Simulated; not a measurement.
# Zr4CN3: a trial structure relaxed

Where does Zr4CN3 go from the start given, RbZn4As3 type (P4/mmm, No. 123)?

Computed with an electronic-structure code (DFT PBE, scalar-relativistic, plane waves, PAW, unless a step's input says otherwise).

**1. The starting structure**

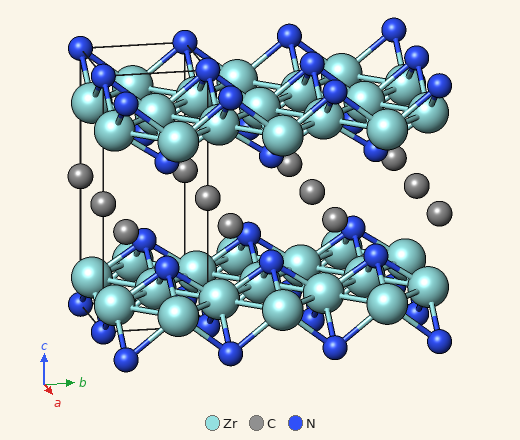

Start, viewed slightly off an axis; zirconium light teal, carbon grey, nitrogen blue. 2×3×1 cells are drawn. Atoms on the faces are drawn again on the opposite ones.

Coordinates:

```
CELL_PARAMETERS angstrom
3.45492 0.00000 0.00000
0.00000 3.45492 0.00000
0.00000 0.00000 8.57642
ATOMIC_POSITIONS crystal
Zr 0.00000 0.50000 0.15912
Zr 0.50000 0.00000 0.15912
Zr 0.00000 0.50000 0.84088
Zr 0.50000 0.00000 0.84088
C 0.00000 0.00000 0.50000
N 0.50000 0.50000 0.29233
N 0.50000 0.50000 0.70767
N 0.00000 0.00000 0.00000
```

**2. Probe: one point at the start**

Contents of input.yaml:

```yaml
crystal:
  lattice:
    - [3.4549165297, 0.0, 0.0]
    - [0.0, 3.4549165297, 0.0]
    - [0.0, 0.0, 8.5764157513]
  atoms:
    - { symbol: Zr, position: [0.0, 0.5, 0.15912] }
    - { symbol: Zr, position: [0.5, 0.0, 0.15912] }
    - { symbol: Zr, position: [0.0, 0.5, 0.84088] }
    - { symbol: Zr, position: [0.5, 0.0, 0.84088] }
    - { symbol: C, position: [0.0, 0.0, 0.5] }
    - { symbol: "N", position: [0.5, 0.5, 0.29233] }
    - { symbol: "N", position: [0.5, 0.5, 0.70767] }
    - { symbol: "N", position: [0.0, 0.0, 0.0] }
basis:
  ecutwfc: 420
kpoints:
  mp_grid: { grid: [6, 6, 2] }
hamiltonian:
  xc: pbe
scf:
  occupations: { method: gaussian, width: 0.1 }
  lower_state_search: "off"
output:
  forces: true
  stress: true
  eigenvalues: true
```

Command:

```
dft run input.yaml --threads 1 --pin off --max-ram 2560MiB --backend cpu --events-out ev --progress --plain --runs-dir out
```

Standard output, shortened:

```text
Warning: RAYON_NUM_THREADS=1 ignored (pool sized by the plan → 1); use --threads N
[...]
Pseudopotentials: kind: paw
Pseudopotential: Zr, paw, valence charge 12, recommended cutoff 420 eV (normal), Zr.paw
Pseudopotential: C, paw, valence charge 4, recommended cutoff 420 eV (normal), C.paw
Pseudopotential: N, paw, valence charge 5, recommended cutoff 420 eV (normal), N.paw
Functional definition: PBE
[...]
Crystal: 8 atoms, lattice volume = 102.372 Å³
Basis set: ecut = 420 eV, 2017 PW (Γ), exchange–correlation on 48×48×120 points (8 copies of the dense FFT grid, shifted against one another)
Bands: 42, of which v1, the nominal top of the filled ones, is band 34 counted from 1 (33 counted from 0)
Symmetry: 16 space group operations
[...]
Entropy (-TS):   -0.021906 eV (-2.738 meV/atom)
Fermi energy:    14.809874 eV
[...]
--- Forces (eV/Å), atoms counted from 1 ---
  atom   1  Zr     0.00000000     0.00000000     3.44618986
  atom   2  Zr    -0.00000000     0.00000000     3.44618986
  atom   3  Zr     0.00000000     0.00000000    -3.44618986
  atom   4  Zr    -0.00000000     0.00000000    -3.44618986
  atom   5  C     -0.00000000     0.00000000     0.00000000
  atom   6  N      0.00000000     0.00000000     1.08869685
  atom   7  N      0.00000000     0.00000000    -1.08869685
  atom   8  N     -0.00000000     0.00000000     0.00000000
[...]
--- Stress (GPa, compression-positive) ---
       89.164690       0.000000       0.000000
        0.000000      89.164690       0.000000
        0.000000       0.000000      22.627328
  P = ⅓ Tr σ = 66.9856 GPa (669.856 kbar)
--- Band table (eV; the first three rows and the last of 20) ---
[...]
```

Run time: 5.9 s. Hardware: 1 thread of Arm Neoverse V2, shared host; peak memory 0.38 GiB.

The probe gives pressure 67.0 GPa, largest force 3.45 eV/Å, gap on this mesh none (metal). With stress or forces this large, a rough relaxation on a coarse mesh goes ahead of the careful one.

**3. A loose first relaxation**

Changes to input.yaml since step 2:

```diff
@@ -27 +27,6 @@
   eigenvalues: true
+relax:
+  adjacent_minimum: "off"
+  f_tol: 0.04
+  max_steps: 70
+  cell: { stress_tol: 0.4 }
```

Command:

```
dft run input.yaml --threads 1 --pin off --max-ram 2560MiB --backend cpu --events-out ev --progress --plain --runs-dir out
```

Standard output:

```text
Warning: RAYON_NUM_THREADS=1 ignored (pool sized by the plan → 1); use --threads N
Engine: dft, aarch64-unknown-linux-gnu
[... 5 set-up lines as earlier in the session ...]
  parameter kappa = 0.804
  parameter beta = 0.06672455060314922
  exchange = pbe_x(kappa = kappa, mu = beta*pi^2/3)
  correlation = pbe_c(beta = beta)
Crystal: 8 atoms, lattice volume = 102.372 Å³
Basis set: ecut = 420 eV, 2017 PW (Γ), exchange–correlation on 48×48×120 points (8 copies of the dense FFT grid, shifted against one another)
Bands: 42, of which v1, the nominal top of the filled ones, is band 34 counted from 1 (33 counted from 0)
[... 1 set-up line as earlier in the session ...]
Space group: P4/mmm (ITA 123), of the structure as read, at distance tolerance 4.7e-5 Å
k-points: 20 of 72
Non-local potential: Zr, projectors of the file, l = 0: 3, l = 1: 2, l = 2: 2, l = 3: 2
Non-local potential: C, projectors of the file, l = 0: 2, l = 1: 2, l = 2: 1
Non-local potential: N, projectors of the file, l = 0: 2, l = 1: 2, l = 2: 1
PAW form: soft (Blöchl's): semilocal exchange-correlation on the pseudo side does not see the compensation charge
PAW one-centre angular grid: Zr, 590 points (default); XC on 64 Gauss nodes
PAW one-centre angular grid: C, 110 points (default); XC on 64 Gauss nodes
PAW one-centre angular grid: N, 110 points (default); XC on 64 Gauss nodes
Initial density: superposition of atomic densities (neutral atoms: chi_scale 0, normalization atom), corrected by the library's trained network
Initial wavefunctions: pseudopotential atomic-orbital guess
Functional: x = pbe(κ = 0.804, μ = 0.2195149727645171), c = pbe(β = 0.06672455060314922)
SCF iter   1: F=—  HF=-18125.596725 eV  |F-HF|=—  |Δ(HF+E_count)|=         —  Δρ=4.56e-2  dr2=1.20e1  ethr=1.77e-3  ⟨swp⟩=6.3  Hψ=3441  notcnv=0
preconditioner: auto → Kerker (q_TF=auto, 2.542 Å⁻¹)  [metal: Δε(μ)=0.044 eV  Ē_g=7.626 eV  σ=0.100 eV  W_gap=0.24  n_scr=26 (ndim 8)  ℏωp=21.7 eV  f_vac=0.002  D(μ)=9.25/eV (n_scr^D=102)]
SCF iter   2: F=—  HF=-18125.300041 eV  |F-HF|=—  |Δ(HF+E_count)|=   2.97e-1  Δρ=2.16e-2  dr2=3.03e0  ethr=1.77e-3  ⟨swp⟩=1.7  Hψ=1038  notcnv=0  defer=6
SCF iter   3: F=—  HF=-18125.179750 eV  |F-HF|=—  |Δ(HF+E_count)|=   1.20e-1  Δρ=5.00e-3  dr2=1.54e-1  ethr=1.77e-3  ⟨swp⟩=1.7  Hψ=861  notcnv=0  defer=6
SCF iter   4: F=—  HF=-18125.176656 eV  |F-HF|=—  |Δ(HF+E_count)|=   3.09e-3  Δρ=1.18e-3  dr2=1.94e-3  ethr=2.30e-4  ⟨swp⟩=1.2  Hψ=888  notcnv=0  defer=30
SCF iter   5: F=—  HF=-18125.177542 eV  |F-HF|=—  |Δ(HF+E_count)|=   8.86e-4  Δρ=4.37e-4  dr2=2.83e-4  ethr=2.90e-6  ⟨swp⟩=2.0  Hψ=1187  notcnv=0  defer=33
SCF iter   6: F=—  HF=-18125.177597 eV  |F-HF|=—  |Δ(HF+E_count)|=   5.51e-5  Δρ=1.46e-4  dr2=3.99e-5  ethr=4.22e-7  ⟨swp⟩=2.0  Hψ=1106  notcnv=0  defer=33
SCF iter   7: F=—  HF=-18125.177670 eV  |F-HF|=—  |Δ(HF+E_count)|=   7.28e-5  Δρ=4.83e-5  dr2=3.64e-6  ethr=5.96e-8  ⟨swp⟩=2.0  Hψ=1112  notcnv=0  defer=39
SCF iter   8: F=—  HF=-18125.177671 eV  |F-HF|=—  |Δ(HF+E_count)|=   6.37e-7  Δρ=2.10e-5  dr2=2.09e-6  ethr=5.43e-9  ⟨swp⟩=2.0  Hψ=1118  notcnv=0  defer=39
SCF iter   9: F=—  HF=-18125.177671 eV  |F-HF|=—  |Δ(HF+E_count)|=   3.94e-8  Δρ=8.41e-6  dr2=1.63e-7  ethr=3.12e-9  ⟨swp⟩=2.0  Hψ=914  notcnv=0  defer=39
SCF iter  10: F=-18125.177671 eV  HF=-18125.177671 eV  |F-HF|=1.46e-9  |Δ(HF+E_count)|=   1.63e-8  Δρ=2.10e-6  dr2=6.85e-9  ethr=1.49e-10  ⟨swp⟩=10.2  Hψ=3190  notcnv=0
SCF 1 converged in 10 iterations: F = -18125.177671 eV  dr2 = 6.85e-9
relax step   1: F+E_penalty+E_count = -18125.17767060 eV  Δ(F+E_penalty+E_count) = +0.000e0 eV  max|allowed force component| = 3.446e0 eV/Å  Δτ_max = 0.0000 Å  P = +66.986 GPa  Ω = 102.372 Å³  (10 SCF iters, dr2 threshold 1.00e-7 eV, accepted)
[... from here on, the SCF cycles and remarks between the steps are left out ...]
relax step   2: F+E_penalty+E_count = -18130.29167063 eV  Δ(F+E_penalty+E_count) = -5.114e0 eV  max|allowed force component| = 2.273e0 eV/Å  Δτ_max = 0.0675 Å  P = +32.575 GPa  Ω = 113.189 Å³  energy of the carried Pulay correction = -2.311e-2 eV  (15 SCF iters, dr2 threshold 8.00e-7 eV, accepted)
relax step   3: F+E_penalty+E_count = -18133.38872628 eV  Δ(F+E_penalty+E_count) = -3.097e0 eV  max|allowed force component| = 2.010e0 eV/Å  Δτ_max = 0.0601 Å  P = +13.635 GPa  Ω = 121.086 Å³  energy of the carried Pulay correction = -3.858e-2 eV  (11 SCF iters, dr2 threshold 8.00e-7 eV, accepted)
relax step   4: F+E_penalty+E_count = -18135.64937794 eV  Δ(F+E_penalty+E_count) = -2.261e0 eV  max|allowed force component| = 1.857e0 eV/Å  Δτ_max = 0.0978 Å  P = +1.734 GPa  Ω = 124.448 Å³  energy of the carried Pulay correction = -4.484e-2 eV  (10 SCF iters, dr2 threshold 8.00e-7 eV, accepted)
relax step   5: F+E_penalty+E_count = -18137.22245532 eV  Δ(F+E_penalty+E_count) = -1.573e0 eV  max|allowed force component| = 1.991e0 eV/Å  Δτ_max = 0.0873 Å  P = -2.623 GPa  Ω = 122.760 Å³  energy of the carried Pulay correction = -4.172e-2 eV  (9 SCF iters, dr2 threshold 8.00e-7 eV, accepted)
relax step   6: F+E_penalty+E_count = -18138.72474808 eV  Δ(F+E_penalty+E_count) = -1.502e0 eV  max|allowed force component| = 2.444e0 eV/Å  Δτ_max = 0.0837 Å  P = -4.577 GPa  Ω = 119.241 Å³  energy of the carried Pulay correction = -3.506e-2 eV  (9 SCF iters, dr2 threshold 8.00e-7 eV, accepted)
relax step   7: F+E_penalty+E_count = -18140.20309613 eV  Δ(F+E_penalty+E_count) = -1.478e0 eV  max|allowed force component| = 2.632e0 eV/Å  Δτ_max = 0.0949 Å  P = -3.839 GPa  Ω = 114.623 Å³  energy of the carried Pulay correction = -2.600e-2 eV  (9 SCF iters, dr2 threshold 8.00e-7 eV, accepted)
relax step   8: F+E_penalty+E_count = -18141.52166314 eV  Δ(F+E_penalty+E_count) = -1.319e0 eV  max|allowed force component| = 1.964e0 eV/Å  Δτ_max = 0.1347 Å  P = -0.063 GPa  Ω = 108.856 Å³  energy of the carried Pulay correction = -1.414e-2 eV  (9 SCF iters, dr2 threshold 8.00e-7 eV, accepted)
relax step   9: F+E_penalty+E_count = -18142.18315082 eV  Δ(F+E_penalty+E_count) = -6.615e-1 eV  max|allowed force component| = 5.344e-1 eV/Å  Δτ_max = 0.1975 Å  P = +10.393 GPa  Ω = 104.057 Å³  energy of the carried Pulay correction = -3.759e-3 eV  (8 SCF iters, dr2 threshold 8.00e-7 eV, accepted)
relax step  10: F+E_penalty+E_count = -18141.07878364 eV  Δ(F+E_penalty+E_count) = +1.104e0 eV  max|allowed force component| = 2.836e0 eV/Å  Δτ_max = 0.1405 Å  P = -4.592 GPa  Ω = 107.472 Å³  energy of the carried Pulay correction = -1.119e-2 eV  (7 SCF iters, dr2 threshold 8.00e-7 eV, rejected (line search))
relax step  11: F+E_penalty+E_count = -18142.41184744 eV  Δ(F+E_penalty+E_count) = -2.287e-1 eV  max|allowed force component| = 5.814e-1 eV/Å  Δτ_max = 0.0964 Å  P = -0.351 GPa  Ω = 108.391 Å³  energy of the carried Pulay correction = -1.315e-2 eV  (11 SCF iters, accepted)
relax step  12: F+E_penalty+E_count = -18142.48730849 eV  Δ(F+E_penalty+E_count) = -7.546e-2 eV  max|allowed force component| = 4.581e-1 eV/Å  Δτ_max = 0.1000 Å  P = -0.311 GPa  Ω = 108.222 Å³  energy of the carried Pulay correction = -1.279e-2 eV  (7 SCF iters, dr2 threshold 8.00e-7 eV, accepted)
relax step  13: F+E_penalty+E_count = -18142.56596791 eV  Δ(F+E_penalty+E_count) = -7.866e-2 eV  max|allowed force component| = 1.986e-1 eV/Å  Δτ_max = 0.1500 Å  P = -0.118 GPa  Ω = 108.120 Å³  energy of the carried Pulay correction = -1.257e-2 eV  (8 SCF iters, dr2 threshold 8.00e-7 eV, accepted)
relax step  14: F+E_penalty+E_count = -18142.57359338 eV  Δ(F+E_penalty+E_count) = -7.625e-3 eV  max|allowed force component| = 1.110e-1 eV/Å  Δτ_max = 0.0743 Å  P = -0.299 GPa  Ω = 108.505 Å³  energy of the carried Pulay correction = -1.339e-2 eV  (7 SCF iters, dr2 threshold 8.00e-7 eV, accepted)
relax step  15: F+E_penalty+E_count = -18142.57910817 eV  Δ(F+E_penalty+E_count) = -5.515e-3 eV  max|allowed force component| = 1.119e-3 eV/Å  Δτ_max = 0.0106 Å  P = -0.069 GPa  Ω = 108.136 Å³  energy of the carried Pulay correction = -1.261e-2 eV  (6 SCF iters, dr2 threshold 8.00e-7 eV, accepted)
relax step  16: F+E_penalty+E_count = -18143.13424024 eV  Δ(F+E_penalty+E_count) = -5.551e-1 eV  max|allowed force component| = 3.627e-2 eV/Å  Δτ_max = 0.0000 Å  P = +4.209 GPa  Ω = 108.136 Å³  stress off target by 6.24e0 GPa  SCF on the basis re-selected at this cell (its energy is not comparable with the rows above)  (8 SCF iters)
relax step  17: F+E_penalty+E_count = -18143.16622719 eV  Δ(F+E_penalty+E_count) = -3.199e-2 eV  max|allowed force component| = 1.466e-1 eV/Å  Δτ_max = 0.0399 Å  P = -1.154 GPa  Ω = 110.488 Å³  energy of the carried Pulay correction = -5.273e-3 eV  (8 SCF iters, dr2 threshold 8.00e-7 eV, accepted)
relax step  18: F+E_penalty+E_count = -18143.17023185 eV  Δ(F+E_penalty+E_count) = -4.005e-3 eV  max|allowed force component| = 1.047e-1 eV/Å  Δτ_max = 0.0377 Å  P = -0.430 GPa  Ω = 110.627 Å³  energy of the carried Pulay correction = -5.614e-3 eV  (7 SCF iters, dr2 threshold 8.00e-7 eV, accepted)
relax step  19: F+E_penalty+E_count = -18143.17409049 eV  Δ(F+E_penalty+E_count) = -3.859e-3 eV  max|allowed force component| = 2.853e-2 eV/Å  Δτ_max = 0.0134 Å  P = -0.064 GPa  Ω = 110.191 Å³  energy of the carried Pulay correction = -4.561e-3 eV  (6 SCF iters, dr2 threshold 8.00e-7 eV, accepted)
relax step  20: F+E_penalty+E_count = -18143.17876756 eV  Δ(F+E_penalty+E_count) = -4.677e-3 eV  max|allowed force component| = 2.890e-2 eV/Å  Δτ_max = 0.0000 Å  P = -0.070 GPa  Ω = 110.191 Å³  stress off target by 1.38e-1 GPa  SCF on the basis re-selected at this cell (its energy is not comparable with the rows above)  (6 SCF iters)
basis re-selected at this cell: Δ(F+E_penalty+E_count) = -4.677e-3 eV, ΔP = -0.006 GPa vs the last step (what re-selecting the basis moved, of the pressure what is left beyond the Pulay correction that the steps carried, after the strain that the cell walked since its last selection, with what the two solves' SCF thresholds leave and, on support functions, any second-order correction that the steps lacked; it is no measure of the basis error at this ecutwfc). This SCF's stress stands 1.38e-1 GPa from its target on what of the cell is left free (relax.cell.stress_tol is 4.00e-1 GPa) and its largest allowed force component is 2.89e-2 eV/Å (relax.f_tol is 4.00e-2 eV/Å): within both
SCF converged after 6 iterations
Free energy (F): -18143.178768 eV
Harris-Foulkes:  -18143.178768 eV  (|F-HF|=4.11e-10)
Internal energy: -18143.162190 eV  (E = F + TS)
E sigma→0 (E₀):  -18143.170479 eV
Entropy (-TS):   -0.016577 eV (-2.072 meV/atom)
Fermi energy:    14.392262 eV
--- Per-component energies (eV) ---
  E_band       = -263.746529
  E_kinetic    = 1814.683276
  E_local      = -2916.422854  (includes V_loc(G=0)·N_el)
  E_nonlocal   = 477.500928
  E_hartree    = 899.288889
  E_xc         = -878.466078
  E_vxc        = -1057.143431  (∫ρ·V_xc dr)
  E_paw        = -12293.689213  (= ΣΔE_a)
  E_vpaw       = -380.942452  (= ΣTr[D̂ρ^β])
  E_aug_tail   = 0.000386  (compensation charges beyond the density's cutoff)
  E_ewald      = -5246.057525
  E_smearing   = -0.016577  (= −TS)
  E_closure    = 0.000000  (closes the sum)
  Σ components = -18143.178768   (vs F -18143.178768, Δ=0.00e0)
--- Forces (eV/Å), atoms counted from 1 ---
  atom   1  Zr     0.00000000     0.00000000    -0.02889584
  atom   2  Zr     0.00000000     0.00000000    -0.02889584
  atom   3  Zr     0.00000000     0.00000000     0.02889584
  atom   4  Zr     0.00000000     0.00000000     0.02889584
  atom   5  C      0.00000000     0.00000000     0.00000000
  atom   6  N      0.00000000     0.00000000    -0.00539175
  atom   7  N      0.00000000     0.00000000     0.00539175
  atom   8  N     -0.00000000     0.00000000     0.00000000
  max |Σ_I F_I| component: 1.39e-17 eV/Å
--- Stress (GPa, compression-positive) ---
       -0.137945       0.000000       0.000000
        0.000000      -0.137945       0.000000
        0.000000       0.000000       0.066197
  P = ⅓ Tr σ = -0.0699 GPa (-0.699 kbar)
--- Band table (eV; the first three rows and the last of 20) ---
  k-point 0: bands = ["-34.7290", "-34.6525", "-34.4998", "-34.4298", "-13.2431", "-13.1957", "-13.1957", "-13.0919", "-13.0919", "-12.9347", "-12.4734", "-12.3006", "-12.3006", "-12.2767", "-12.2305", "-12.2305", "-0.6404", "-0.0919", "0.8507", "4.6861", "8.8166", "10.0108", "10.0108", "10.5901", "12.0215", "12.0215", "12.1777", "12.2938", "12.8287", "12.8287", "12.9803", "13.0650", "13.0650", "13.4280", "13.6977", "14.2959", "15.7320", "15.7320", "16.4512", "16.4512", "17.2098", "18.6184"]
[... 3 lines left out ...]
--- Relaxed structure (18 steps of the walk, 17 accepted, 2 SCFs on fresh bases) ---
  F+E_penalty+E_count = -18143.17876756 eV   max|allowed force component| = 2.890e-2 eV/Å   (the final SCF, on the basis selected at the relaxed cell)
  cell:  # Å, volume = 110.1915 Å³
    - [4.222066356509074, -1.5824053763722722e-33, 0.0]
    - [-1.0134506343058374e-33, 4.222066356509074, 0.0]
    - [0.0, 0.0, 6.181557563635309]
  atoms:
    - { symbol: Zr, position: [3.9807861597788e-34, 0.5, 0.2540063259781068] }
    - { symbol: Zr, position: [0.5, 3.8732709096514436e-35, 0.2540063259781068] }
    - { symbol: Zr, position: [3.991673780044862e-34, 0.5, 0.7459936740218931] }
    - { symbol: Zr, position: [0.5, 3.9385966312478124e-35, 0.7459936740218931] }
    - { symbol: C, position: [1.6029298936709303e-34, 2.8716098451737673e-35, 0.5] }
    - { symbol: N, position: [0.5, 0.5, 0.22496722019823442] }
    - { symbol: N, position: [0.5, 0.5, 0.7750327798017658] }
    - { symbol: N, position: [1.2632361413698058e-34, 3.916821390715688e-35, 6.320834973054814e-20] }
```

Wall time 2.4 min (1 thread of Arm Neoverse V2, shared host); peak memory 0.41 GiB.

Step by step:

| step | E - E(step 1) (eV/cell) | largest force component (eV/Å) | pressure (GPa) | volume (Å³) |
| --- | --- | --- | --- | --- |
| 1 | 0.0000 | 3.4462 | 66.99 | 102.37 |
| 2 | -5.1140 | 2.2734 | 32.58 | 113.19 |
| 3 | -8.2111 | 2.0104 | 13.64 | 121.09 |
| 4 | -10.4717 | 1.8568 | 1.73 | 124.45 |
| 5 | -12.0448 | 1.9910 | -2.62 | 122.76 |
| 6 | -13.5471 | 2.4443 | -4.58 | 119.24 |
| 7 | -15.0254 | 2.6321 | -3.84 | 114.62 |
| 8 | -16.3440 | 1.9636 | -0.06 | 108.86 |
| 9 | -17.0055 | 0.5344 | 10.39 | 104.06 |
| 10 | -15.9011 | 2.8365 | -4.59 | 107.47 |
| 11 | -17.2342 | 0.5814 | -0.35 | 108.39 |
| 12 | -17.3096 | 0.4581 | -0.31 | 108.22 |
| 13 | -17.3883 | 0.1986 | -0.12 | 108.12 |
| 14 | -17.3959 | 0.1110 | -0.30 | 108.50 |
| 15 | -17.4014 | 0.0011 | -0.07 | 108.14 |
| 16 | -17.9566 | 0.0363 | 4.21 | 108.14 |
| 17 | -17.9886 | 0.1466 | -1.15 | 110.49 |
| 18 | -17.9926 | 0.1047 | -0.43 | 110.63 |
| 19 | -17.9964 | 0.0285 | -0.06 | 110.19 |
| 20 | -18.0011 | 0.0289 | -0.07 | 110.19 |

Step 1 is the start. Steps 16, 20 each repeat the geometry before them on a plane-wave basis chosen anew, so the energy can jump there without any move. Step 10 was tried and not accepted.

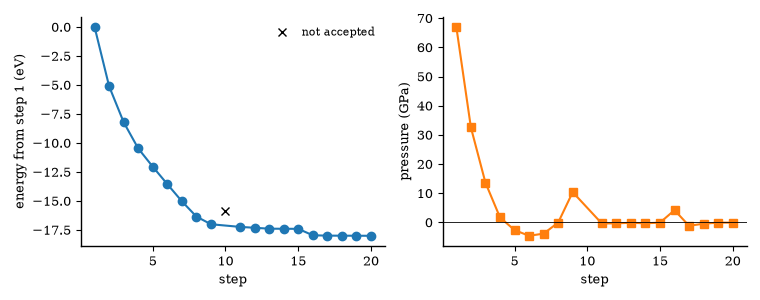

Energy and pressure along the relaxation.

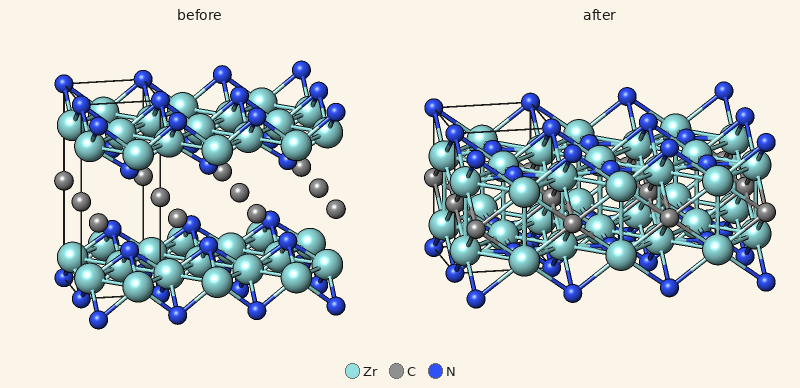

Before and after, at one scale.

|  | before | after | change |
| --- | --- | --- | --- |
| a (Å) | 3.455 | 4.222 | +22.2 % |
| b (Å) | 3.455 | 4.222 | +22.2 % |
| c (Å) | 8.576 | 6.182 | -27.9 % |
| volume (Å³/atom) | 12.80 | 13.77 | +7.6 % |
| shortest distance (Å) | 2.071 | 2.119 | +2.3 % |
| space group (0.01 Å) | P4/mmm | P4/mmm | same |

Forces and stress were held to the start's 16 operations: a distortion of lower symmetry was not tested.

[end of part 1 of 4]
